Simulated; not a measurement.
# Molecular dynamics, with input and output: SiH₂OF₂ (part 1 of 4)

SiH₂OF₂, computed with RKS LDA/def2-SVP.

It belongs to a series of runs on one base structure; here: dynamics from the start. Figures and captions count atoms from 1; the log counts them from 0 in places.

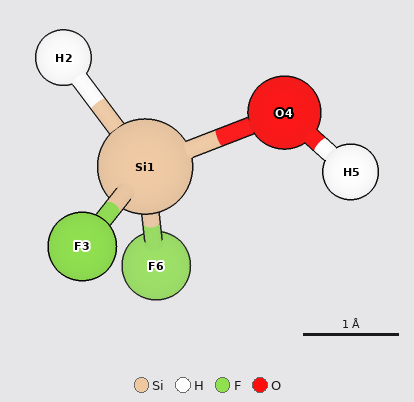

Fig. 1: The structure as given in the input (ball-and-stick view, seen at a tilt; atoms are numbered from 1 in the order of the input). Bond lengths as drawn: F–Si 1.61 Å, H–O 0.97 Å, H–Si 1.48 Å and O–Si 1.63 Å.

Input file:
```yaml
crystal:
  periodic: [false, false, false]
  atoms:
    - { symbol: Si, position_ang: [-0.087176, -0.02428, 0.083922] }
    - { symbol: H, position_ang: [0.152617, -0.047548, 1.544948] }
    - { symbol: F, position_ang: [1.299227, 0.118887, -0.718139] }
    - { symbol: O, position_ang: [-1.089175, 1.21355, -0.25725] }
    - { symbol: H, position_ang: [-1.356891, 1.374471, -1.179834] }
    - { symbol: F, position_ang: [-0.708502, -1.42148, -0.413848] }
basis:
  gaussian: { orbitals: def2-SVP }
hamiltonian:
  xc: lda
md:
  timestep: 0.5
  n_steps: 150
  ensemble: nve
  temperature: 200.0
  initial_velocities: maxwell_boltzmann
  seed: 323416
```

Hardware: 1 thread of Arm Neoverse V1, 24 GiB of memory available, shared host.

Command:
```bash
dft run input.yaml --threads 1 --pin off --max-ram 2048MiB --backend cpu --events-out ev --progress --plain --runs-dir out
```

The program's output:
```
Engine: dft, aarch64-unknown-linux-gnu
Functional definition: SPW92
  exchange = slater_x
  correlation = pw_c
751 factors; their error is unknown
mean field evaluation 1: about -15299.6774 eV, gradient 6.3e1 eV
mean field evaluation 2: about -15277.8321 eV, gradient 1.3e2 eV
mean field evaluation 4: about -15306.0253 eV, gradient 8.3e0 eV
mean field evaluation 8: about -15306.1340 eV, gradient 3.8e-2 eV
mean field evaluation 16: about -15306.0819 eV, gradient 3.3e-6 eV
mean field -15306.08193620 eV, -562.4881363205 hartree, gradient 3.3e-6 eV, S^2 0.000000; 0 other end points of the search recorded, 0 dependent functions left out
the calculation of the forces begins
reference -15306.08196092 eV, -562.4881372289 hartree; 21, 21 occupied and 49, 49 virtual orbitals, 751 factors
md step     0: t =     0.00 fs  T =   200.0 K  F+E_penalty+E_count = -15306.08193620 eV  E_kin = 0.103408 eV  conserved = -15305.97852820 eV  (25 SCF iters)
these checks for a lower state are left out or cut short: starts, cluster_reference, orbital_swaps, neighbouring_geometries, increment
751 factors; their error is unknown
mean field -15306.08090783 eV, -562.4880985284 hartree, gradient 2.5e-5 eV, S^2 0.000000; 0 other end points of the search recorded, 0 dependent functions left out
the calculation of the forces begins
reference -15306.08093259 eV, -562.4880994384 hartree; 21, 21 occupied and 49, 49 virtual orbitals, 751 factors
md step     1: t =     0.50 fs  T =   198.0 K  F+E_penalty+E_count = -15306.08090783 eV  E_kin = 0.102388 eV  conserved = -15305.97851947 eV  (28 SCF iters)
[... from here on the SCF iterations and repeated set-up lines of each step are left out, up to the last step ...]
md step     2: t =     1.00 fs  T =   192.4 K  F+E_penalty+E_count = -15306.07797887 eV  E_kin = 0.099480 eV  conserved = -15305.97849845 eV  (28 SCF iters)
md step     3: t =     1.50 fs  T =   183.8 K  F+E_penalty+E_count = -15306.07347822 eV  E_kin = 0.095009 eV  conserved = -15305.97846944 eV  (28 SCF iters)
md step     4: t =     2.00 fs  T =   173.0 K  F+E_penalty+E_count = -15306.06786742 eV  E_kin = 0.089430 eV  conserved = -15305.97843741 eV  (28 SCF iters)
md step     5: t =     2.50 fs  T =   161.0 K  F+E_penalty+E_count = -15306.06166522 eV  E_kin = 0.083259 eV  conserved = -15305.97840589 eV  (28 SCF iters)
md step     6: t =     3.00 fs  T =   148.9 K  F+E_penalty+E_count = -15306.05537808 eV  E_kin = 0.076999 eV  conserved = -15305.97837898 eV  (28 SCF iters)
md step     7: t =     3.50 fs  T =   137.5 K  F+E_penalty+E_count = -15306.04943736 eV  E_kin = 0.071078 eV  conserved = -15305.97835965 eV  (28 SCF iters)
md step     8: t =     4.00 fs  T =   127.3 K  F+E_penalty+E_count = -15306.04415384 eV  E_kin = 0.065804 eV  conserved = -15305.97834954 eV  (28 SCF iters)
md step     9: t =     4.50 fs  T =   118.6 K  F+E_penalty+E_count = -15306.03969114 eV  E_kin = 0.061342 eV  conserved = -15305.97834909 eV  (28 SCF iters)
md step    10: t =     5.00 fs  T =   111.6 K  F+E_penalty+E_count = -15306.03605877 eV  E_kin = 0.057701 eV  conserved = -15305.97835750 eV  (28 SCF iters)
md step    11: t =     5.50 fs  T =   105.9 K  F+E_penalty+E_count = -15306.03312572 eV  E_kin = 0.054753 eV  conserved = -15305.97837288 eV  (27 SCF iters)
md step    12: t =     6.00 fs  T =   101.1 K  F+E_penalty+E_count = -15306.03065254 eV  E_kin = 0.052261 eV  conserved = -15305.97839121 eV  (27 SCF iters)
md step    13: t =     6.50 fs  T =    96.6 K  F+E_penalty+E_count = -15306.02834586 eV  E_kin = 0.049936 eV  conserved = -15305.97840984 eV  (27 SCF iters)
md step    14: t =     7.00 fs  T =    91.9 K  F+E_penalty+E_count = -15306.02591870 eV  E_kin = 0.047495 eV  conserved = -15305.97842368 eV  (27 SCF iters)
md step    15: t =     7.50 fs  T =    86.5 K  F+E_penalty+E_count = -15306.02316317 eV  E_kin = 0.044734 eV  conserved = -15305.97842876 eV  (27 SCF iters)
md step    16: t =     8.00 fs  T =    80.4 K  F+E_penalty+E_count = -15306.02001300 eV  E_kin = 0.041591 eV  conserved = -15305.97842223 eV  (27 SCF iters)
md step    17: t =     8.50 fs  T =    73.8 K  F+E_penalty+E_count = -15306.01658585 eV  E_kin = 0.038182 eV  conserved = -15305.97840348 eV  (27 SCF iters)
md step    18: t =     9.00 fs  T =    67.3 K  F+E_penalty+E_count = -15306.01318971 eV  E_kin = 0.034815 eV  conserved = -15305.97837504 eV  (25 SCF iters)
md step    19: t =     9.50 fs  T =    61.8 K  F+E_penalty+E_count = -15306.01028262 eV  E_kin = 0.031941 eV  conserved = -15305.97834198 eV  (27 SCF iters)
md step    20: t =    10.00 fs  T =    58.2 K  F+E_penalty+E_count = -15306.00838880 eV  E_kin = 0.030077 eV  conserved = -15305.97831201 eV  (27 SCF iters)
md step    21: t =    10.50 fs  T =    57.4 K  F+E_penalty+E_count = -15306.00798198 eV  E_kin = 0.029689 eV  conserved = -15305.97829260 eV  (22 SCF iters)
md step    22: t =    11.00 fs  T =    60.1 K  F+E_penalty+E_count = -15306.00936695 eV  E_kin = 0.031077 eV  conserved = -15305.97828959 eV  (22 SCF iters)
md step    23: t =    11.50 fs  T =    66.3 K  F+E_penalty+E_count = -15306.01258931 eV  E_kin = 0.034284 eV  conserved = -15305.97830514 eV  (22 SCF iters)
md step    24: t =    12.00 fs  T =    75.6 K  F+E_penalty+E_count = -15306.01740213 eV  E_kin = 0.039065 eV  conserved = -15305.97833702 eV  (27 SCF iters)
md step    25: t =    12.50 fs  T =    86.9 K  F+E_penalty+E_count = -15306.02330028 eV  E_kin = 0.044921 eV  conserved = -15305.97837923 eV  (26 SCF iters)
md step    26: t =    13.00 fs  T =    99.0 K  F+E_penalty+E_count = -15306.02961377 eV  E_kin = 0.051190 eV  conserved = -15305.97842366 eV  (27 SCF iters)
md step    27: t =    13.50 fs  T =   110.6 K  F+E_penalty+E_count = -15306.03563364 eV  E_kin = 0.057171 eV  conserved = -15305.97846232 eV  (27 SCF iters)
md step    28: t =    14.00 fs  T =   120.4 K  F+E_penalty+E_count = -15306.04073745 eV  E_kin = 0.062248 eV  conserved = -15305.97848925 eV  (27 SCF iters)
md step    29: t =    14.50 fs  T =   127.6 K  F+E_penalty+E_count = -15306.04448509 eV  E_kin = 0.065984 eV  conserved = -15305.97850123 eV  (27 SCF iters)
md step    30: t =    15.00 fs  T =   131.8 K  F+E_penalty+E_count = -15306.04666951 eV  E_kin = 0.068171 eV  conserved = -15305.97849840 eV  (27 SCF iters)
md step    31: t =    15.50 fs  T =   133.1 K  F+E_penalty+E_count = -15306.04731794 eV  E_kin = 0.068835 eV  conserved = -15305.97848331 eV  (27 SCF iters)
md step    32: t =    16.00 fs  T =   131.9 K  F+E_penalty+E_count = -15306.04665395 eV  E_kin = 0.068194 eV  conserved = -15305.97846007 eV  (27 SCF iters)
md step    33: t =    16.50 fs  T =   128.8 K  F+E_penalty+E_count = -15306.04503428 eV  E_kin = 0.066600 eV  conserved = -15305.97843404 eV  (27 SCF iters)
md step    34: t =    17.00 fs  T =   124.7 K  F+E_penalty+E_count = -15306.04287229 eV  E_kin = 0.064464 eV  conserved = -15305.97840837 eV  (28 SCF iters)
md step    35: t =    17.50 fs  T =   120.3 K  F+E_penalty+E_count = -15306.04057011 eV  E_kin = 0.062183 eV  conserved = -15305.97838749 eV  (27 SCF iters)
md step    36: t =    18.00 fs  T =   116.2 K  F+E_penalty+E_count = -15306.03845497 eV  E_kin = 0.060081 eV  conserved = -15305.97837392 eV  (28 SCF iters)
md step    37: t =    18.50 fs  T =   112.9 K  F+E_penalty+E_count = -15306.03673653 eV  E_kin = 0.058367 eV  conserved = -15305.97836956 eV  (25 SCF iters)
md step    38: t =    19.00 fs  T =   110.4 K  F+E_penalty+E_count = -15306.03548079 eV  E_kin = 0.057106 eV  conserved = -15305.97837448 eV  (28 SCF iters)
md step    39: t =    19.50 fs  T =   108.7 K  F+E_penalty+E_count = -15306.03460639 eV  E_kin = 0.056219 eV  conserved = -15305.97838772 eV  (28 SCF iters)
md step    40: t =    20.00 fs  T =   107.3 K  F+E_penalty+E_count = -15306.03390058 eV  E_kin = 0.055493 eV  conserved = -15305.97840708 eV  (28 SCF iters)
md step    41: t =    20.50 fs  T =   105.7 K  F+E_penalty+E_count = -15306.03305450 eV  E_kin = 0.054626 eV  conserved = -15305.97842863 eV  (28 SCF iters)
md step    42: t =    21.00 fs  T =   103.0 K  F+E_penalty+E_count = -15306.03171922 eV  E_kin = 0.053270 eV  conserved = -15305.97844948 eV  (28 SCF iters)
md step    43: t =    21.50 fs  T =    98.8 K  F+E_penalty+E_count = -15306.02956837 eV  E_kin = 0.051104 eV  conserved = -15305.97846452 eV  (28 SCF iters)
md step    44: t =    22.00 fs  T =    92.6 K  F+E_penalty+E_count = -15306.02637182 eV  E_kin = 0.047902 eV  conserved = -15305.97846960 eV  (28 SCF iters)
md step    45: t =    22.50 fs  T =    84.3 K  F+E_penalty+E_count = -15306.02205965 eV  E_kin = 0.043598 eV  conserved = -15305.97846186 eV  (27 SCF iters)
md step    46: t =    23.00 fs  T =    74.1 K  F+E_penalty+E_count = -15306.01676557 eV  E_kin = 0.038325 eV  conserved = -15305.97844057 eV  (27 SCF iters)
md step    47: t =    23.50 fs  T =    62.7 K  F+E_penalty+E_count = -15306.01083513 eV  E_kin = 0.032427 eV  conserved = -15305.97840809 eV  (29 SCF iters)
md step    48: t =    24.00 fs  T =    51.1 K  F+E_penalty+E_count = -15306.00478786 eV  E_kin = 0.026419 eV  conserved = -15305.97836930 eV  (29 SCF iters)
md step    49: t =    24.50 fs  T =    40.4 K  F+E_penalty+E_count = -15305.99923600 eV  E_kin = 0.020904 eV  conserved = -15305.97833200 eV  (21 SCF iters)
md step    50: t =    25.00 fs  T =    31.8 K  F+E_penalty+E_count = -15305.99476872 eV  E_kin = 0.016465 eV  conserved = -15305.97830362 eV  (22 SCF iters)
md step    51: t =    25.50 fs  T =    26.2 K  F+E_penalty+E_count = -15305.99183304 eV  E_kin = 0.013543 eV  conserved = -15305.97829027 eV  (22 SCF iters)
md step    52: t =    26.00 fs  T =    23.9 K  F+E_penalty+E_count = -15305.99063933 eV  E_kin = 0.012345 eV  conserved = -15305.97829461 eV  (22 SCF iters)
md step    53: t =    26.50 fs  T =    24.8 K  F+E_penalty+E_count = -15305.99111995 eV  E_kin = 0.012805 eV  conserved = -15305.97831507 eV  (22 SCF iters)
md step    54: t =    27.00 fs  T =    28.3 K  F+E_penalty+E_count = -15305.99295276 eV  E_kin = 0.014607 eV  conserved = -15305.97834606 eV  (22 SCF iters)
md step    55: t =    27.50 fs  T =    33.4 K  F+E_penalty+E_count = -15305.99564374 eV  E_kin = 0.017263 eV  conserved = -15305.97838084 eV  (21 SCF iters)
md step    56: t =    28.00 fs  T =    39.1 K  F+E_penalty+E_count = -15305.99863984 eV  E_kin = 0.020228 eV  conserved = -15305.97841163 eV  (22 SCF iters)
md step    57: t =    28.50 fs  T =    44.5 K  F+E_penalty+E_count = -15306.00144709 eV  E_kin = 0.023014 eV  conserved = -15305.97843278 eV  (25 SCF iters)
md step    58: t =    29.00 fs  T =    48.9 K  F+E_penalty+E_count = -15306.00372082 eV  E_kin = 0.025280 eV  conserved = -15305.97844118 eV  (29 SCF iters)
md step    59: t =    29.50 fs  T =    52.0 K  F+E_penalty+E_count = -15306.00531430 eV  E_kin = 0.026877 eV  conserved = -15305.97843694 eV  (29 SCF iters)
md step    60: t =    30.00 fs  T =    53.9 K  F+E_penalty+E_count = -15306.00628085 eV  E_kin = 0.027858 eV  conserved = -15305.97842244 eV  (29 SCF iters)
md step    61: t =    30.50 fs  T =    55.0 K  F+E_penalty+E_count = -15306.00683836 eV  E_kin = 0.028437 eV  conserved = -15305.97840155 eV  (29 SCF iters)
md step    62: t =    31.00 fs  T =    56.0 K  F+E_penalty+E_count = -15306.00731022 eV  E_kin = 0.028931 eV  conserved = -15305.97837970 eV  (29 SCF iters)
md step    63: t =    31.50 fs  T =    57.4 K  F+E_penalty+E_count = -15306.00805158 eV  E_kin = 0.029692 eV  conserved = -15305.97835913 eV  (28 SCF iters)
md step    64: t =    32.00 fs  T =    60.0 K  F+E_penalty+E_count = -15306.00938772 eV  E_kin = 0.031043 eV  conserved = -15305.97834431 eV  (28 SCF iters)
md step    65: t =    32.50 fs  T =    64.2 K  F+E_penalty+E_count = -15306.01155352 eV  E_kin = 0.033216 eV  conserved = -15305.97833771 eV  (28 SCF iters)
md step    66: t =    33.00 fs  T =    70.2 K  F+E_penalty+E_count = -15306.01465436 eV  E_kin = 0.036314 eV  conserved = -15305.97834063 eV  (28 SCF iters)
md step    67: t =    33.50 fs  T =    77.9 K  F+E_penalty+E_count = -15306.01864480 eV  E_kin = 0.040292 eV  conserved = -15305.97835314 eV  (28 SCF iters)
md step    68: t =    34.00 fs  T =    86.9 K  F+E_penalty+E_count = -15306.02332753 eV  E_kin = 0.044953 eV  conserved = -15305.97837437 eV  (28 SCF iters)
md step    69: t =    34.50 fs  T =    96.6 K  F+E_penalty+E_count = -15306.02837091 eV  E_kin = 0.049969 eV  conserved = -15305.97840148 eV  (28 SCF iters)
md step    70: t =    35.00 fs  T =   106.2 K  F+E_penalty+E_count = -15306.03334738 eV  E_kin = 0.054917 eV  conserved = -15305.97843043 eV  (27 SCF iters)
md step    71: t =    35.50 fs  T =   114.8 K  F+E_penalty+E_count = -15306.03779107 eV  E_kin = 0.059332 eV  conserved = -15305.97845882 eV  (27 SCF iters)
md step    72: t =    36.00 fs  T =   121.4 K  F+E_penalty+E_count = -15306.04126027 eV  E_kin = 0.062779 eV  conserved = -15305.97848111 eV  (27 SCF iters)
md step    73: t =    36.50 fs  T =   125.6 K  F+E_penalty+E_count = -15306.04341401 eV  E_kin = 0.064921 eV  conserved = -15305.97849302 eV  (27 SCF iters)
md step    74: t =    37.00 fs  T =   126.9 K  F+E_penalty+E_count = -15306.04407803 eV  E_kin = 0.065587 eV  conserved = -15305.97849150 eV  (27 SCF iters)
md step    75: t =    37.50 fs  T =   125.4 K  F+E_penalty+E_count = -15306.04329128 eV  E_kin = 0.064816 eV  conserved = -15305.97847555 eV  (25 SCF iters)
md step    76: t =    38.00 fs  T =   121.6 K  F+E_penalty+E_count = -15306.04131797 eV  E_kin = 0.062871 eV  conserved = -15305.97844730 eV  (28 SCF iters)
md step    77: t =    38.50 fs  T =   116.4 K  F+E_penalty+E_count = -15306.03861380 eV  E_kin = 0.060202 eV  conserved = -15305.97841168 eV  (28 SCF iters)
md step    78: t =    39.00 fs  T =   111.0 K  F+E_penalty+E_count = -15306.03574679 eV  E_kin = 0.057371 eV  conserved = -15305.97837584 eV  (28 SCF iters)
md step    79: t =    39.50 fs  T =   106.3 K  F+E_penalty+E_count = -15306.03328499 eV  E_kin = 0.054937 eV  conserved = -15305.97834751 eV  (27 SCF iters)
md step    80: t =    40.00 fs  T =   103.2 K  F+E_penalty+E_count = -15306.03167616 eV  E_kin = 0.053343 eV  conserved = -15305.97833291 eV  (27 SCF iters)
md step    81: t =    40.50 fs  T =   102.2 K  F+E_penalty+E_count = -15306.03115171 eV  E_kin = 0.052817 eV  conserved = -15305.97833493 eV  (27 SCF iters)
md step    82: t =    41.00 fs  T =   103.1 K  F+E_penalty+E_count = -15306.03168212 eV  E_kin = 0.053330 eV  conserved = -15305.97835226 eV  (27 SCF iters)
md step    83: t =    41.50 fs  T =   105.6 K  F+E_penalty+E_count = -15306.03299717 eV  E_kin = 0.054617 eV  conserved = -15305.97837983 eV  (28 SCF iters)
md step    84: t =    42.00 fs  T =   108.8 K  F+E_penalty+E_count = -15306.03466426 eV  E_kin = 0.056254 eV  conserved = -15305.97841067 eV  (26 SCF iters)
md step    85: t =    42.50 fs  T =   111.7 K  F+E_penalty+E_count = -15306.03619965 eV  E_kin = 0.057763 eV  conserved = -15305.97843690 eV  (27 SCF iters)
md step    86: t =    43.00 fs  T =   113.6 K  F+E_penalty+E_count = -15306.03718484 eV  E_kin = 0.058732 eV  conserved = -15305.97845328 eV  (27 SCF iters)
md step    87: t =    43.50 fs  T =   113.9 K  F+E_penalty+E_count = -15306.03735418 eV  E_kin = 0.058897 eV  conserved = -15305.97845679 eV  (27 SCF iters)
md step    88: t =    44.00 fs  T =   112.6 K  F+E_penalty+E_count = -15306.03664178 eV  E_kin = 0.058194 eV  conserved = -15305.97844765 eV  (27 SCF iters)
md step    89: t =    44.50 fs  T =   109.8 K  F+E_penalty+E_count = -15306.03518113 eV  E_kin = 0.056753 eV  conserved = -15305.97842844 eV  (27 SCF iters)
md step    90: t =    45.00 fs  T =   106.1 K  F+E_penalty+E_count = -15306.03326687 eV  E_kin = 0.054864 eV  conserved = -15305.97840320 eV  (27 SCF iters)
md step    91: t =    45.50 fs  T =   102.3 K  F+E_penalty+E_count = -15306.03129269 eV  E_kin = 0.052916 eV  conserved = -15305.97837713 eV  (27 SCF iters)
md step    92: t =    46.00 fs  T =    99.3 K  F+E_penalty+E_count = -15306.02967667 eV  E_kin = 0.051323 eV  conserved = -15305.97835332 eV  (27 SCF iters)
md step    93: t =    46.50 fs  T =    97.6 K  F+E_penalty+E_count = -15306.02879581 eV  E_kin = 0.050460 eV  conserved = -15305.97833594 eV  (28 SCF iters)
md step    94: t =    47.00 fs  T =    97.9 K  F+E_penalty+E_count = -15306.02892594 eV  E_kin = 0.050598 eV  conserved = -15305.97832747 eV  (25 SCF iters)
md step    95: t =    47.50 fs  T =   100.3 K  F+E_penalty+E_count = -15306.03020201 eV  E_kin = 0.051873 eV  conserved = -15305.97832939 eV  (27 SCF iters)
```

Timing: the LDA/def2-SVP dynamics run behind this (6 atoms in its input) took 2.4 min on one thread of Arm Neoverse V1. The machine was shared with other jobs. The program was a development build.
